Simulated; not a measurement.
# Simulated scanning tunnelling microscopy of Pt(533)

Constant-current images of Pt(533), simulated with r²SCAN, 22 × 8 k-points in the plane, at a sample bias of −1.2 V and +0.4 V. Heights count from the topmost atom.

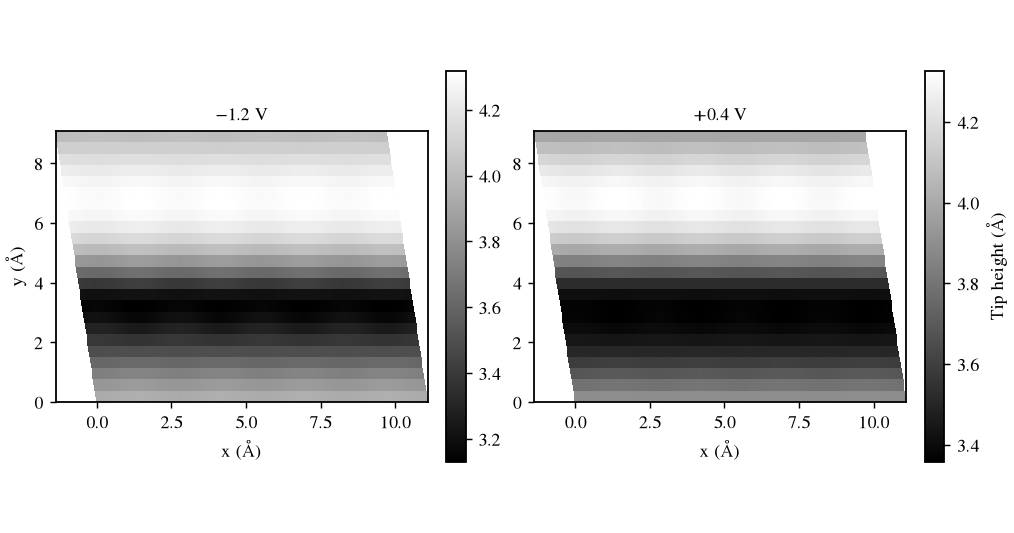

At −1.2 V, where electrons tunnel out of filled states of the sample, the tip stands highest along rows of Pt atoms, the edges of this face's steps, and its height varies by 1.19 Å. At +0.4 V, where electrons tunnel into empty states of the sample, the tip stands highest along rows of Pt atoms, the edges of this face's steps, and its height varies by 0.97 Å. Both polarities show the maximum at the same kind of site. The images rest on the density of states at the tip's centre (Tersoff–Hamann), without a real tip's shape or forces.

Cost of the run (SCF and DOS, r2SCAN, Pt, 11 atoms, k-mesh 22×8×1, cutoff 500 eV): 15 min of wall time on 4 threads of Arm Neoverse V1, shared host.
